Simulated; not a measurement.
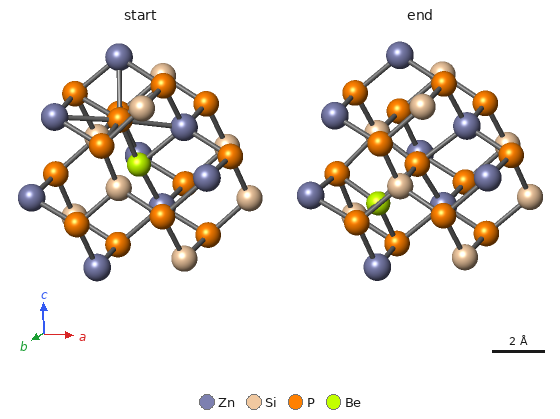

The structure of a defect cell of composition Zn$_{16}$Si$_{16}$P$_{32}$Be (cell charge +2) before (left) and after (right) a relaxation, at one scale.

A ball-and-stick model of the atoms within 5.0 Å of the atom that moves most (axes of the cell of the calculation (origin shifted)), seen from a free direction.

Computed with an electronic-structure code, DFT, PBEsol, PAW, plane waves. Settings: plane-wave cutoff 420 eV; k-point mesh 1 × 1 × 1; mesh shifted by (0.25, 0.25, 0.25); no spin polarisation; atoms relaxed in a fixed cell; force threshold 0.03 eV/Å; at most 80 steps.

### Summarise the run.

Over 29 geometry steps the energy falls by 6.035 eV per cell of the calculation. Largest force component: 2.9 eV/Å at the start, 0.023 eV/Å at the end. The largest moves, 2.25 Å, are those of P and Be atoms. By element the largest moves are Be 2.25 Å, P 2.24 Å, Si 0.17 Å, Zn 0.13 Å. The cell doesn't change. Near-neighbour distances that change, for instance: Be–Zn 2.320 → 4.693 Å, P–Zn 4.653 → 2.420 Å, P–Zn 2.511 → 4.342 Å, P–Si 2.608 → 4.395 Å. New bonds form: Be–P (3.66 → 2.35 Å), Be–P (3.67 → 2.25 Å), Be–P (3.83 → 2.29 Å), P–Zn (4.65 → 2.42 Å). Bonds break: P–Zn (2.51 → 4.34 Å), P–Zn (2.69 → 4.32 Å). Among the angles between lasting bonds that change: Zn–P–Be 55.4° → 171.5°, P–Zn–P 125.0° → 107.6°, P–Zn–P 127.4° → 111.8°.

Limits of the set-up: the cell is charged, on a uniform background, and energies carry no finite-size correction.

Cost: the PBEsol relaxation behind this (65 atoms in its input) needed 39 s of wall time on one NVIDIA GB300 GPU, with 8 threads of Arm Neoverse V2. The command was `dft run in.yaml --threads 8 --pin off --max-ram 118750MiB --runs-dir r --events-out ev --progress --plain --backend cuda --devices 0,`. The host was shared, and the program was a development build.
